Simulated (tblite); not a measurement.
# C6H9NO2Si: the cost of one run

The runs use tblite 0.8.0 and PySCF 2.14.0, with density-fitted response routines of our own; the level of theory stands in each step. All values are computed, except where a source is named. Atoms count from 0, in the outputs and in this text.

### 1 The molecule as given

19 atoms, charge 0, multiplicity 1; geometry from: force field or distance geometry start.

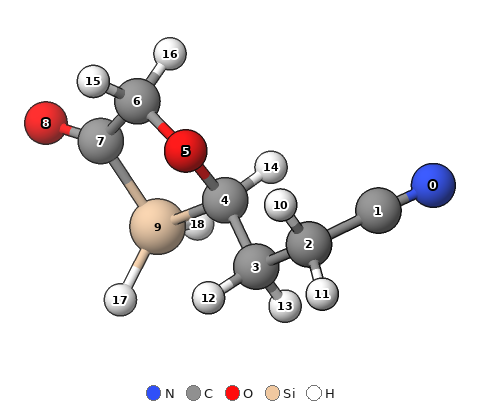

The starting geometry (nitrogen blue, carbon grey, oxygen red, silicon light orange, hydrogen white), atoms numbered.

### 2 Optimising the geometry with GFN2-xTB

What the job is given:

```
{"job": {"kind": "relax", "xc": "GFN2-xTB", "basis": "xTB"}, "charge": 0, "multiplicity": 1}
N      3.453700     0.614700    -1.676200
C      2.972800     0.237700    -0.695200
C      2.370600    -0.274800     0.551700
C      1.045700    -0.998600     0.256500
C     -0.061100    -0.083500    -0.253000
O     -0.302100     0.961500     0.713000
C     -1.574300     1.586900     0.475800
C     -2.615100     0.570800     0.056400
O     -3.830500     0.664700     0.052600
Si    -1.752900    -0.968700    -0.618300
H      2.198600     0.549600     1.252100
H      3.051600    -0.971600     1.034300
H      0.712900    -1.462200     1.218000
H      1.226400    -1.825700    -0.447400
H      0.243600     0.412200    -1.192500
H     -1.894900     2.066600     1.420700
H     -1.460800     2.342400    -0.301800
H     -1.891700    -2.193500     0.222500
H     -1.902300    -1.219300    -2.076900
```

Command:

```
> OMP_NUM_THREADS=1 python probes_run.py task.json out
```

One launch serves the whole session: the jobs run in the order shown.

**Question.** How long does this first job take on 1 thread of Arm Neoverse N1, shared host?

About 1.2 s.
